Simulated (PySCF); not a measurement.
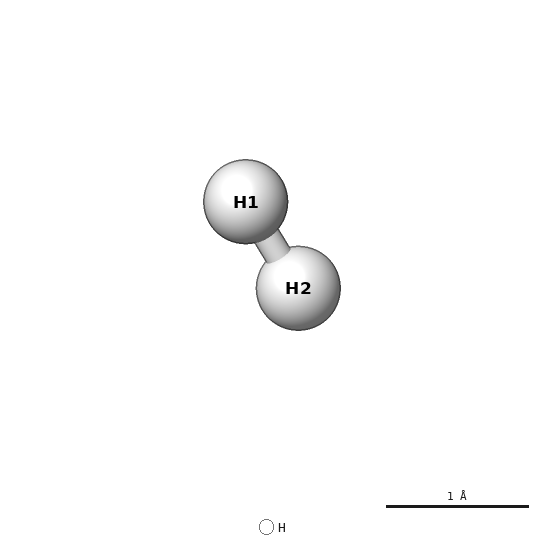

The atoms are numbered. The computed structure is the end point of a PBE0-D4/def2-TZVP optimisation. No frequency run is at hand to confirm it as a minimum.

Which atoms are bonded, and how long are the bonds?

| bond | length (Å) |
| --- | --- |
| H1–H2 | 0.746 |

The PBE0-D4/def2-TZVP relaxation behind this (2 atoms in its input) needed 1.3 s on 4 threads of AMD EPYC 7B13. The host was shared with other jobs, which can slow a run.
